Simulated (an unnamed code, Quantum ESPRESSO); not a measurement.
# 1T-HfS2, 2 layers, AA stacking: the energy at a withheld member of a series

Method. Quantum ESPRESSO 7.5, PBE-D3(BJ), GBRV ultrasoft. Cell and atoms are first relaxed with a D3(BJ) correction; each strained cell is then held and the atoms relax in it. A periodic run with 15 Å of vacuum in the starting cell gives the vacuum levels, and bands follow along a path. The series steps biaxial strain. Energies count from the lowest.

```
biaxial strain  energy (eV)
          -4 %       0.2346
          -3 %       0.1277
          -2 %       0.0551
          -1 %       0.0124
           0 %       0.0000
           1 %       0.0151
           2 %       0.0565
           3 %       0.1212
```

**Question.** What is the energy at 4 %?

**Worked estimate.** The rows at 2 % and 3 % give a slope of (0.1212 − (0.0565))/(3 − (2)) = 0.0647, so a straight line gives 0.1859 eV. A parabola through these and the row at 1 % gives 0.2092 eV.

**Check.** 0.2087 eV. The line misses by −0.0228 and the parabola by +0.0005 eV. The parabola does better.

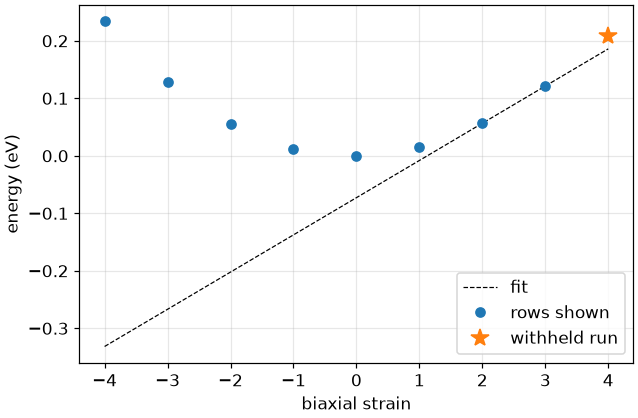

The rows shown, the fit and the withheld run.

**Limits.** Semilocal gaps are too small; the 1×1 cell can't ripple over many cells under compression as a free sheet would. No spin-orbit coupling.

Wall times in the study that this comes from, which may hold more runs than are used here (HfS2, 6 atoms), all on 4 MPI ranks of Arm Neoverse V1, shared host:

| program | run | level | k-mesh | cutoff | runs | wall time |
| --- | --- | --- | --- | --- | --- | --- |
| Quantum ESPRESSO's pw.x | relaxation of atoms | PBE-D3(BJ) | 12×12×1 | 50 Ry | 9 | 82 s to 18 min each |
| Quantum ESPRESSO's pw.x | SCF | PBE | 12×12×1 | 40 Ry | 9 | 45 to 60 s each |
| Quantum ESPRESSO's pp.x | post-processing | PBE | – | – | 9 | 1.2 s each |
| Quantum ESPRESSO's pw.x | bands at fixed density | PBE | – | 40 Ry | 9 | 46 to 52 s each |

Each time is that of one step. Some steps read the files of earlier runs, which need not all be listed here.

[Logs are printed without paths, hosts, clocks, repeated set-up lines and the standing remarks that a program may print on its own settings, such as how far it seeks lower states.]
